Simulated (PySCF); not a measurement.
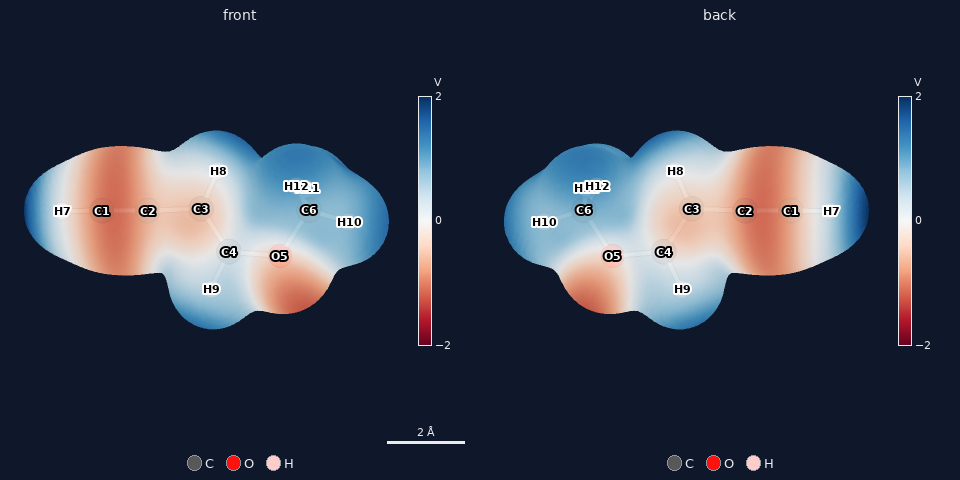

C$_{5}$H$_{6}$O. The electrostatic potential painted on the density surface at 0.004 e/bohr³, seen from the front and from behind; red is negative and blue positive.

Geometry: GFN2-xTB.

Theory: PBE0/pcSseg-1, SCF density, gas phase, non-relativistic (PySCF).

```yaml
atoms:
  - { symbol: C, position_ang: [3.0668, -0.3463, 1.2096] }
  - { symbol: C, position_ang: [1.9338, -0.1652, 0.8547] }
  - { symbol: C, position_ang: [0.6027, 0.0879, 0.4697] }
  - { symbol: C, position_ang: [-0.0235, -0.6783, -0.4272] }
  - { symbol: O, position_ang: [-1.2865, -0.5625, -0.8917] }
  - { symbol: C, position_ang: [-2.0732, 0.4909, -0.3873] }
  - { symbol: H, position_ang: [4.0569, -0.5163, 1.5096] }
  - { symbol: H, position_ang: [0.1291, 0.9346, 0.9462] }
  - { symbol: H, position_ang: [0.4715, -1.5213, -0.8905] }
  - { symbol: H, position_ang: [-3.0402, 0.4091, -0.8803] }
  - { symbol: H, position_ang: [-2.2086, 0.4022, 0.6955] }
  - { symbol: H, position_ang: [-1.6277, 1.4645, -0.6165] }
```

> Which sites attract a positive test charge, and which a negative one?

A positive charge is drawn to the negative regions and a negative charge to the positive ones. The most negative region (about −1.2 V, or −28 kcal/mol for a unit charge) lies over O5, the most positive (about +1.9 V, or +44 kcal/mol for a unit charge) over H7. O5 is a likely acceptor of a hydrogen bond.

The PBE0/pcSseg-1 NMR shielding run behind this (12 atoms in its input) took 22 s of wall time on one thread of Arm Neoverse N1, with a peak memory of 0.62 GiB. The host was shared with other jobs.
